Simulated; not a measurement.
# Band gap of WS2/WS2/WS2 (multilayer of trigonal-prismatic sheets) from density functionals to GW

Which level of theory is worth its cost for the gap of WS2/WS2/WS2 (multilayer of trigonal-prismatic sheets)?

Method: density functionals, hybrids and G0W0, plane waves, PAW.

**1. The starting structure**

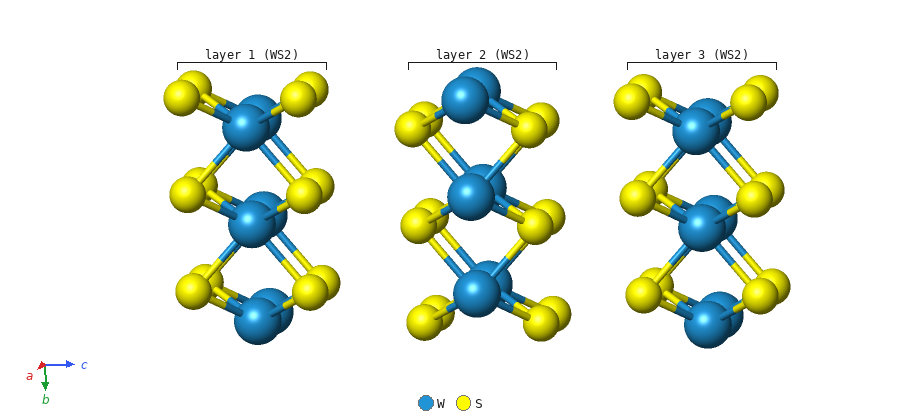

The starting structure, seen from the side, with the c axis across the page (tungsten blue, sulfur yellow). 2×3×1 cells are drawn.

The cell holds 9 atoms: 3 W and 6 S. Cell: a = 3.156 Å, b = 3.156 Å, c = 53.800 Å, α = 90.0°, β = 90.0°, γ = 120.0°. Regions: layer 1 (WS2), 3 atoms (1 W and 2 S); layer 2 (WS2), 3 atoms (1 W and 2 S); layer 3 (WS2), 3 atoms (1 W and 2 S). Vacuum lies along c.

The structure was relaxed with PBE-D3(BJ). At the settings of the band run the largest force is still 0.12 eV/Å. The runs that relaxed it are not among those shown. Spin-orbit coupling is left out unless a step names it. The default PAW set here is soft_2. Its files were made with PBE. The Coulomb interaction is cut off across the vacuum.

**2. PBE on the 9×9×1 mesh**

Levels along a band path, at the cheap level, show where the edges lie and whether the meshes to come will hold them.

This step: DFT, PBE, plane waves, PAW.

input.yaml

```yaml
crystal:
  lattice:
    - [3.1558784816, 0.0, 0.0]
    - [-1.5779392408, 2.7330709363, 0.0]
    - [0.0, 0.0, 53.8]
  atoms:
    - { symbol: W, position: [0.3333333333, 0.6666666667, 0.3870100169] }
    - { symbol: S, position: [0.6666666667, 0.3333333333, 0.4162776184] }
    - { symbol: S, position: [0.6666666667, 0.3333333333, 0.3577055322] }
    - { symbol: W, position: [0.6666666667, 0.3333333333, 0.5] }
    - { symbol: S, position: [0.3333333333, 0.6666666667, 0.5292536339] }
    - { symbol: S, position: [0.3333333333, 0.6666666667, 0.4707463661] }
    - { symbol: W, position: [0.3333333333, 0.6666666667, 0.6129899831] }
    - { symbol: S, position: [0.6666666667, 0.3333333333, 0.6422944678] }
    - { symbol: S, position: [0.6666666667, 0.3333333333, 0.5837223816] }
  periodic: [true, true, false]
kpoints:
  mp_grid: { grid: [9, 9, 1] }
  band_path:
    path:
      - [0, 0, 0]
      - [0.5, 0, 0]
      - [0.3333333333333, 0.3333333333333, 0]
      - [0, 0, 0]
    npoints: 10
hamiltonian:
  xc: pbe
scf:
  occupations: { method: fermi_dirac, width: 0.02 }
  n_extra_bands: 7
output:
  eigenvalues: true
  forces: true
  stress: true
  write_density: true
  write_potential: true
  elf: true
  volumetric_format: npy
```

Launch:

```sh
dft run input.yaml --threads 3 --pin off --max-ram 92160MiB --backend cuda --events-out ev --progress --plain --runs-dir out --devices 1 --max-vram 13GiB
```

Numbers of over 12 decimals in the logs are rounded to 6 here.

What it wrote:

```text
scf.n_extra_bands = 7 over 39 filled bands (N_el = 78.0): the run solves 46 bands
GPUs: using 1 of 1 available (devices: 1).
Engine: dft, x86_64-unknown-linux-gnu
Pseudopotentials: kind: paw
Pseudopotential: W, paw, valence charge 14, recommended cutoff 420 eV (normal), W.paw
Pseudopotential: S, paw, valence charge 6, recommended cutoff 420 eV (normal), S.paw
Functional definition: PBE
  parameter kappa = 0.804
  parameter beta = 0.066725
  exchange = pbe_x(kappa = kappa, mu = beta*pi^2/3)
  correlation = pbe_c(beta = beta)
device memory: the entry about to start is reckoned to put 6.0 GiB on a device that reports 35.3 GiB free (of which the cap on the GPU budget leaves the run 13.0 GiB)
GPU FFT provider: cuFFT
GPU libraries: cuBLAS 13.8.2, cuFFT 12.4.0, cuSOLVER 12.3.4
Crystal: 9 atoms, lattice volume = 464.038 Å³
Basis set: ecut = 420 eV, 8963 PW (Γ), exchange–correlation on 48×48×720 points (8 copies of the dense FFT grid, shifted against one another)
Bands: 46, of which v1, the nominal top of the filled ones, is band 39 counted from 1 (38 counted from 0)
Symmetry: 12 space group operations
Space group: P-6m2 (ITA 187), of the structure as read, at distance tolerance 7.7e-5 Å
k-points: 12 of 81 (time reversal used)
Non-local potential: W, projectors of the file, l = 0: 3, l = 1: 2, l = 2: 2, l = 3: 1
Non-local potential: S, projectors of the file, l = 0: 2, l = 1: 2, l = 2: 2
PAW form: soft (Blöchl's): semilocal exchange-correlation on the pseudo side does not see the compensation charge
PAW one-centre angular grid: W, 590 points (default); XC on 64 Gauss nodes
PAW one-centre angular grid: S, 110 points (default); XC on 64 Gauss nodes
Initial density: superposition of atomic densities (neutral atoms: chi_scale 0, normalization atom), corrected by the library's trained network
Initial wavefunctions: pseudopotential atomic-orbital guess
GPU buffer pool allocated for 207360 grid points (all kernels)
GPU transforms: local potential and band sums: pruned to the plane-wave sphere, on 24×24×360
Functional: x = pbe(κ = 0.804, μ = 0.219515), c = pbe(β = 0.066725)
SCF iter   1: F=—  HF=-36574.124337 eV  |F-HF|=—  |Δ(HF+E_count)|=         —  Δρ=3.18e-3  dr2=6.32e-2  ethr=1.77e-3  ⟨swp⟩=11.8  Hψ=3576  notcnv=0
preconditioner: auto → Resta (q_TF=auto, 2.027 Å⁻¹)  ε∞=3.4  [insulator: Δε(μ)=1.200 eV  Ē_g=8.225 eV  σ=0.020 eV  W_gap=1.00  n_scr=34 (ndim 8)  ℏωp=12.7 eV  f_vac=0.650  D(μ)=0.00/eV (n_scr^D=0)  ε∞_Penn≈3.4  vacuum switching on, ρ_ref=4.9e-3 e/Å³]
SCF iter   2: F=—  HF=-36574.137799 eV  |F-HF|=—  |Δ(HF+E_count)|=   1.35e-2  Δρ=1.90e-3  dr2=3.45e-2  ethr=8.10e-5  ⟨swp⟩=4.4  Hψ=1544  notcnv=0  defer=19
SCF iter   3: F=—  HF=-36574.138052 eV  |F-HF|=—  |Δ(HF+E_count)|=   2.53e-4  Δρ=1.22e-3  dr2=3.21e-3  ethr=4.42e-5  ⟨swp⟩=4.2  Hψ=1137  notcnv=0  defer=20
SCF iter   4: F=—  HF=-36574.142294 eV  |F-HF|=—  |Δ(HF+E_count)|=   4.24e-3  Δρ=4.13e-4  dr2=1.58e-3  ethr=4.12e-6  ⟨swp⟩=3.8  Hψ=1366  notcnv=0  defer=20
SCF iter   5: F=—  HF=-36574.142286 eV  |F-HF|=—  |Δ(HF+E_count)|=   8.03e-6  Δρ=8.63e-5  dr2=4.64e-5  ethr=2.03e-6  ⟨swp⟩=2.8  Hψ=940  notcnv=0  defer=19
SCF iter   6: F=—  HF=-36574.142629 eV  |F-HF|=—  |Δ(HF+E_count)|=   3.43e-4  Δρ=3.32e-5  dr2=8.49e-6  ethr=5.95e-8  ⟨swp⟩=3.6  Hψ=1407  notcnv=0  defer=19
SCF iter   7: F=—  HF=-36574.142631 eV  |F-HF|=—  |Δ(HF+E_count)|=   2.57e-6  Δρ=9.95e-6  dr2=9.85e-7  ethr=1.09e-8  ⟨swp⟩=2.8  Hψ=976  notcnv=0  defer=19
SCF iter   8: F=—  HF=-36574.142632 eV  |F-HF|=—  |Δ(HF+E_count)|=   2.68e-7  Δρ=3.42e-6  dr2=1.10e-7  ethr=1.26e-9  ⟨swp⟩=3.2  Hψ=1167  notcnv=0  defer=19
SCF iter   9: F=—  HF=-36574.142632 eV  |F-HF|=—  |Δ(HF+E_count)|=   2.08e-9  Δρ=3.00e-6  dr2=1.32e-7  ethr=1.28e-10  ⟨swp⟩=26.1  Hψ=7144  notcnv=0
SCF iter  10: F=-36574.142632 eV  HF=-36574.142632 eV  |F-HF|=1.50e-9  |Δ(HF+E_count)|=   1.86e-8  Δρ=4.99e-7  dr2=9.98e-10  ethr=1.28e-10  ⟨swp⟩=13.7  Hψ=5613  notcnv=0
SCF 1 converged in 10 iterations: F = -36574.142632 eV  dr2 = 9.98e-10
[...]
device memory: the entry about to start is reckoned to put 4.2 GiB on a device that reports 35.2 GiB free (of which the cap on the GPU budget leaves the run 13.0 GiB)
NSCF: frozen V_eff on 31 k-points
SCF converged after 10 iterations
Free energy (F): -36574.142632 eV
Harris-Foulkes:  -36574.142632 eV  (|F-HF|=1.50e-9)
Internal energy: -36574.142632 eV  (E = F + TS)
E sigma→0 (E₀):  -36574.142632 eV
Fermi energy:    -4.540969 eV
--- Per-component energies (eV) ---
  E_band       = -1867.870014
  E_kinetic    = 2000.931255
  E_local      = -487659.454325  (includes V_loc(G=0)·N_el)
  E_nonlocal   = 172.112227
  E_hartree    = 242635.108998
  E_xc         = -1387.358214
  E_vxc        = -1246.307056  (∫ρ·V_xc dr)
  E_paw        = -29289.464738  (= ΣΔE_a)
  E_vpaw       = -405.358930  (= ΣTr[D̂ρ^β])
  E_aug_tail   = -0.000186  (compensation charges beyond the density's cutoff)
  E_ewald      = 236953.982351
  E_smearing   = -0.000000  (= −TS)
  E_closure    = -0.000000  (closes the sum)
  Σ components = -36574.142632   (vs F -36574.142632, Δ=0.00e0)
--- Forces (eV/Å), atoms counted from 1 ---
  atom   1  W      0.00000000     0.00000000    -0.08953241
  atom   2  S      0.00000000    -0.00000000    -0.01769765
  atom   3  S      0.00000000    -0.00000000    -0.11991536
  atom   4  W      0.00000000    -0.00000000    -0.00000000
  atom   5  S      0.00000000     0.00000000     0.00059999
  atom   6  S      0.00000000     0.00000000    -0.00059999
  atom   7  W      0.00000000     0.00000000     0.08953241
  atom   8  S     -0.00000000    -0.00000000     0.11991536
  atom   9  S      0.00000000    -0.00000000     0.01769765
  max |Σ_I F_I| component: 2.66e-17 eV/Å
--- 2D stress c σ (N/m, compression-positive) ---
        6.851221       0.000000       0.000000
       -0.000000       6.851221       0.000000
        0.000000       0.000000       0.000000
  P = ½ c Tr σ = 6.8512 N/m
--- Band table (eV; the first three rows and the last of 12) ---
  k-point 0: bands = [... 35 lower, -7.0385, -6.1024, -5.5019, -5.1342, -2.7775, -2.7775, -2.7694, -2.7694, ... 3 higher]
  k-point 1: bands = [... 35 lower, -6.7116, -6.1270, -5.7085, -5.5020, -3.0880, -3.0233, -2.9262, -2.9016, ... 3 higher]
  k-point 2: bands = [... 35 lower, -6.9598, -6.4745, -6.3953, -6.3848, -3.6291, -3.3657, -3.1824, -3.0792, ... 3 higher]
  k-point 11: bands = [... 35 lower, -8.0294, -5.7930, -5.7036, -5.6224, -3.7699, -3.7565, -3.7564, -2.9130, ... 3 higher]
```

Wall time 12 s (1 × NVIDIA H100 80GB HBM3 (shared by 6 runs) with 3 threads of AMD EPYC 7R13 (Zen 3), shared host); peak memory 1.1 GiB.

This step gave:

| Item | Value |
| --- | --- |
| filled bands | 39 |
| gap | 1.134 eV |
| valence top at | Γ |
| conduction bottom at | k = (0.167, 0.167, 0.000) |
| least direct gap | 1.852 eV |
| cell height | 53.80 Å |
| thickness between outer atoms | 15.31 Å |
| ionisation potential (top face) | 5.134 eV |
| electron affinity (top face) | 4.000 eV |

The gap is indirect, with the least direct gap 0.72 eV higher.

**3. PBE+SOC on the 9×9×1 mesh**

Spin-orbit coupling can split or shift the edges; a non-collinear run measures by how much.

This step: DFT, PBE with spin-orbit coupling, plane waves, PAW.

input.yaml, as its differences from that of step 2:

```diff
@@ -20,7 +20,7 @@
     path:
-      - [0, 0, 0]
-      - [0.5, 0, 0]
-      - [0.3333333333333, 0.3333333333333, 0]
-      - [0, 0, 0]
-    npoints: 10
+      - [0.0, 0.0, 0.0]
+      - [0.5, 0.0, 0.0]
+      - [0.3333333333, 0.3333333333, 0.0]
+      - [0.1666666667, 0.1666666667, 0.0]
+    npoints: 1
 hamiltonian:
@@ -29,3 +29,6 @@
   occupations: { method: fermi_dirac, width: 0.02 }
-  n_extra_bands: 7
+  n_extra_bands: 14
+magnetization:
+  noncollinear: true
+  spin_orbit: true
 output:
```

What it wrote:

```text
[...]
GPUs: using 1 of 1 available (devices: 1).
[...]
non-collinear run that drives no moment, with spin-orbit: no starting moment large enough to seed its density (crystal.atoms[].spin), no starting occupations that ask for one, no magnetisation constraint and no magnetic field, so the semilocal B_xc is pinned to zero
[...]
GPU FFT provider: cuFFT
GPU libraries: cuBLAS 13.8.2, cuFFT 12.4.0, cuSOLVER 12.3.4
Crystal: 9 atoms, lattice volume = 464.038 Å³
Basis set: ecut = 420 eV, 8963 PW (Γ), exchange–correlation on 48×48×720 points (8 copies of the dense FFT grid, shifted against one another)
Bands: 92, of which v1, the nominal top of the filled ones, is band 78 counted from 1 (77 counted from 0)
Symmetry: 12 space group operations + 12 with time reversal
[...]
k-points: 12 of 81 (time reversal used)
[...]
atom   5  S      0.00000000     0.00000000    -0.00179639
  atom   6  S      0.00000000     0.00000000     0.00179639
  atom   7  W     -0.00000000     0.00000000     0.08932341
  atom   8  S     -0.00000000    -0.00000000     0.11667462
  atom   9  S      0.00000000    -0.00000000     0.02021302
  max |Σ_I F_I| component: 1.39e-17 eV/Å
--- 2D stress c σ (N/m, compression-positive) ---
        6.693843       0.000000       0.000000
       -0.000000       6.693843       0.000000
        0.000000       0.000000       0.000000
  P = ½ c Tr σ = 6.6938 N/m
--- Band table (eV; the first three rows and the last of 12) ---
  k-point 0: bands = [... 74 lower, -5.4809, -5.4809, -5.1142, -5.1142, -2.8680, -2.8680, -2.8503, -2.8503, ... 10 higher]
  k-point 1: bands = [... 74 lower, -5.6917, -5.6917, -5.4842, -5.4842, -3.1589, -3.1589, -3.1028, -3.1028, ... 10 higher]
  k-point 2: bands = [... 74 lower, -6.3751, -6.3751, -6.3624, -6.3624, -3.6662, -3.6662, -3.4277, -3.4277, ... 10 higher]
  k-point 11: bands = [... 74 lower, -5.9035, -5.4876, -5.4859, -5.4616, -3.8185, -3.8046, -3.7985, -3.7755, ... 10 higher]
[key lines of the parts left out:]
SCF converged after 11 iterations
Magnetization: |M| = 0.0000 μB,  M = (+0.0000, +0.0000, +0.0000) μB
Free energy (F): -36647.961440 eV
Fermi energy:    -4.547992 eV
```

Run time: 11 s. Hardware: 1 × NVIDIA H100 80GB HBM3 (shared by 6 runs) with 3 threads; peak memory 1.5 GiB.

Numbers from this step:

```yaml
gap: 1.079 eV
valence_top_at: Γ
conduction_bottom_at: k = (0.167, 0.167, 0.000)
least_direct_gap: 1.643 eV
cell_height: 53.80 Å
thickness_between_outer_atoms: 15.31 Å
ionisation_potential_top_face: 5.114 eV
electron_affinity_top_face: 4.035 eV
```

The gap stands −0.06 eV against PBE.

**4. HSE06 on the 9×9×1 mesh**

The screened hybrid is the usual rung above semilocal functionals: a quarter of exact exchange, cut off beyond a few ångström.

This step: DFT, HSE06, plane waves, PAW.

input.yaml, as its differences from that of step 3:

```diff
@@ -26,16 +26,7 @@
 hamiltonian:
-  xc: pbe
+  xc: hse06
 scf:
-  occupations: { method: fermi_dirac, width: 0.02 }
-  n_extra_bands: 14
-magnetization:
-  noncollinear: true
-  spin_orbit: true
+  occupations: { method: fixed }
+  n_extra_bands: 7
 output:
   eigenvalues: true
-  forces: true
-  stress: true
-  write_density: true
-  write_potential: true
-  elf: true
-  volumetric_format: npy
```

What it wrote:

```text
[...]
GPUs: using 1 of 1 available (devices: 1).
[...]
davidson cushion auto → on  (no smearing: the cushion is to keep the highest requested band from converging to the state above it; pin scf.eigensolver.cushion to override)
[...]
GPU FFT provider: cuFFT
GPU libraries: cuBLAS 13.8.2, cuFFT 12.4.0, cuSOLVER 12.3.4
Crystal: 9 atoms, lattice volume = 464.038 Å³
Basis set: ecut = 420 eV, 8963 PW (Γ)
[...]
k-point 0: bands = [... 35 lower, -7.7309, -6.5728, -5.9366, -5.5184, -2.4654, -2.4654, -2.4568, -2.4568, ... 3 higher]
  k-point 1: bands = [... 35 lower, -7.3696, -6.6149, -6.1720, -5.9250, -2.8346, -2.7632, -2.6445, -2.6430, ... 3 higher]
  k-point 2: bands = [... 35 lower, -7.6579, -7.0096, -6.9266, -6.9095, -3.4278, -3.1451, -2.9525, -2.8389, ... 3 higher]
  k-point 11: bands = [... 35 lower, -8.8599, -6.2020, -6.1068, -6.0189, -3.6786, -3.6647, -3.6646, -2.5907, ... 3 higher]
  the weakly bound empty levels are not read free of the cell's end (exact_exchange)
[key lines of the parts left out:]
Free energy (F): -36580.280851 eV
Fermi energy:    -5.518437 eV
```

Wall time 75 s (1 × NVIDIA H100 80GB HBM3 (shared by 6 runs) with 3 threads); peak memory 2.4 GiB.

Numbers from this step:

| Item | Value |
| --- | --- |
| gap | 1.677 eV |
| valence top at | Γ |
| conduction bottom at | k = (0.167, 0.167, 0.000) |
| least direct gap | 2.340 eV |
| ionisation potential (top face) | 5.518 eV |
| electron affinity (top face) | 3.841 eV |

The gap stands +0.54 eV against PBE.

**5. G0W0@PBE, 9×9×1 mesh, 617 empty bands, screening to 70 eV**

Now the one-shot GW correction: screening in the RPA, then the self-energy of the levels asked for.

This step: G0W0 on PBE, plane waves, PAW.

input.yaml, as its differences from that of step 4:

```diff
@@ -18,15 +18,12 @@
   mp_grid: { grid: [9, 9, 1] }
-  band_path:
-    path:
-      - [0.0, 0.0, 0.0]
-      - [0.5, 0.0, 0.0]
-      - [0.3333333333, 0.3333333333, 0.0]
-      - [0.1666666667, 0.1666666667, 0.0]
-    npoints: 1
 hamiltonian:
-  xc: hse06
+  xc: pbe
 scf:
   occupations: { method: fixed }
-  n_extra_bands: 7
-output:
-  eigenvalues: true
+  convergence: { dr2_threshold: 1.0e-10 }
+gw:
+  n_empty_bands: 617
+  ecut_chi: 70.0
+  qp_bands: [v3, c3]
+  qp_kpoints: band_edges
+  screening: { model: contour_deformation }
```

What it wrote:

```text
GPUs: using 1 of 1 available (devices: 1).
[...]
GPU FFT provider: cuFFT
GPU libraries: cuBLAS 13.8.2, cuFFT 12.4.0, cuSOLVER 12.3.4
Crystal: 9 atoms, lattice volume = 464.038 Å³
Basis set: ecut = 420 eV, 8963 PW (Γ)
Bands: 48, of which v1, the nominal top of the filled ones, is band 39 counted from 1 (38 counted from 0)
[... 1 set-up line as in the run before ...]
[...]
k-points: 12 of 81 (time reversal used)
[...]
7    42     -2.9230   -15.0614    -4.0487   -19.6904  0.7434    -2.3345    -2.3428  root *
[...]
11    39     -5.6222   -18.9714     0.5744   -18.3608  0.7547    -5.6585    -5.6584  root
    11    40     -3.7698   -15.8590    -3.5171   -19.9233  0.7570    -3.2179    -3.2227  root
    11    41     -3.7564   -15.8553    -3.5057   -19.9285  0.7529    -3.1835    -3.1890  root
    11    42     -3.7563   -15.8586    -3.5058   -19.9319  0.7529    -3.1833    -3.1888  root
[key lines of the parts left out:]
SCF converged after 12 iterations
Free energy (F): -36574.142713 eV
Fermi energy:    -5.134113 eV
```

It took 2.9 min on 1 × NVIDIA H100 80GB HBM3 (shared by 6 runs) with 3 threads; peak memory 3.4 GiB; 5.2 min of CPU time.

This step gave:

```
bands summed                                 : 656
plane waves in the screening matrix          : 601
G0W0 gap on the mesh                         : 1.722 eV
k of the valence top                         : 0, 0, 0
k of the conduction bottom                   : 0.1111, 0.2222, 0
starting gap on the mesh                     : 1.236 eV
least direct G0W0 gap on the computed points : 2.436 eV
```

The gap on the mesh goes from 1.24 eV to 1.72 eV, a correction of +0.49 eV. Between the two edge states, bare exchange in place of the xc potential would open the gap by 4.72 eV, and correlation takes back 4.24 eV. The start differs from the 1.13 eV found before because this mesh misses an edge.

**6. Gap and cost by level**

Times are wall times on 1 × NVIDIA H100 80GB HBM3 (shared by 6 runs) with 3 threads of AMD EPYC 7R13 (Zen 3), shared host, good to a factor of about two. G0W0 rows are gaps on the mesh, lowered by the amount that the mesh misses the start's edges, a rough step that assumes the same correction there, and left as they are where G0W0 moved an edge. Each GW time includes its own self-consistent start, and the row with a band path holds that path's cost.

```tsv
level	mesh	empty bands, cutoff	gap (eV)	least direct gap (eV)	time
PBE	9×9×1	-	1.13	1.85	12 s
PBE+SOC	9×9×1	-	1.08	1.64	11 s
HSE06	9×9×1	-	1.68	2.34	75 s
G0W0@PBE	9×9×1	617, 70 eV	1.62	-	2.9 min
```

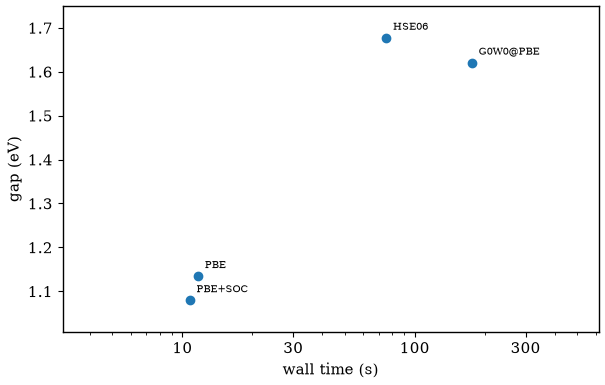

Gap against wall time for each level.

**7. Results**

```json
{
 "PBE": "1.13 eV",
 "PBE+SOC": "1.08 eV",
 "HSE06": "1.68 eV",
 "G0W0@PBE": "1.62 eV (656 bands)",
 "how G0W0 is read": "gap on the mesh, lowered by the amount that the mesh misses the start's edges, a rough step that assumes the same correction there",
 "known limits": "not at the basis limit; coarse mesh for a sheet; no spin-orbit coupling"
}
```

The lowest rung within 0.25 eV of G0W0@PBE is HSE06 (1.68 eV). Of the functionals, HSE06 lies nearest G0W0@PBE (+0.06 eV), at 0.43 times its time. Spin-orbit coupling changes the PBE gap by −0.06 eV; only rows marked SOC hold it. Bands and cutoff are finite, so the gap is not at the basis limit. The miss can reach some tenths of an eV and take either sign; the mesh is an error of its own. The mesh in the plane is coarse for a sheet; gap and any exciton binding can still move on denser ones.

[Paths, hosts, dates, memory and timing lines, banners, echoed tables and standing remarks are left out of the program output.]

[Logs are printed without paths, hosts, clocks, repeated set-up lines and the standing remarks that a program may print on its own settings, such as how far it seeks lower states.]

[Runs of the session that timed out or met a known fault of the program may be left out.]

[Cells called generated may have been cut or substituted from an entry of the Crystallography Open Database or the Materials Project.]

[Hosts, paths, dates, database ids (printed as entryN), source tags and the programs' standing remarks are cut or masked in the printed files.]
